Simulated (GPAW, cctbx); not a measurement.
# Spherical atoms fitted to a bonded crystal: MnSe

MnSe in the cubic space group Fm3̄m, with a = 5.363 Å. X-ray intensities were simulated from a density by PBE in GPAW (a 450 eV cutoff and 6 × 6 × 6 k-points), with known thermal motion and noise (60,000 counts for the strongest reflection, and 1 % on top), and then refined in cctbx with spherical atoms, as is usual. The goodness of fit tells how far the misfit exceeds the noise, for three ranges of the data; d is the spacing of the reflecting planes.

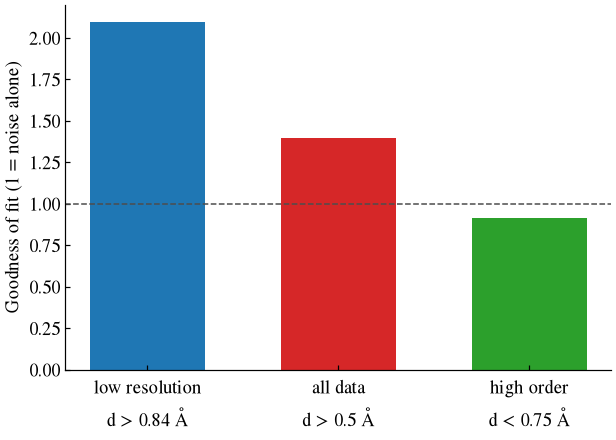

With the low-resolution data alone the goodness of fit is 2.1, with the high-order data 0.9. Electrons moved by bonding scatter mostly to low angles, and spherical atoms can't follow them there. In all three fits the displacement parameters stay within 5 % or three standard uncertainties of the true ones.

Run times and hardware (MnSe), on shared hosts:

| program | run | level | atoms | k-mesh | cutoff | hardware | runs | wall time |
| --- | --- | --- | --- | --- | --- | --- | --- | --- |
| GPAW | SCF and density | PBE, spin-polarised | 2 | 6×6×6 | 450 eV | 4 MPI ranks of Arm Neoverse N1 | 1 | 19 s |
| cctbx | simulated reflections | – | – | – | – | 1 thread of Arm Neoverse N1 | 1 | 1.1 s |
| cctbx | refinement | – | – | – | – | 1 thread of Arm Neoverse N1 | 3 | 1.1 to 1.9 s each |

Each time is that of one step. Some steps read the files of earlier runs, which need not all be listed here.
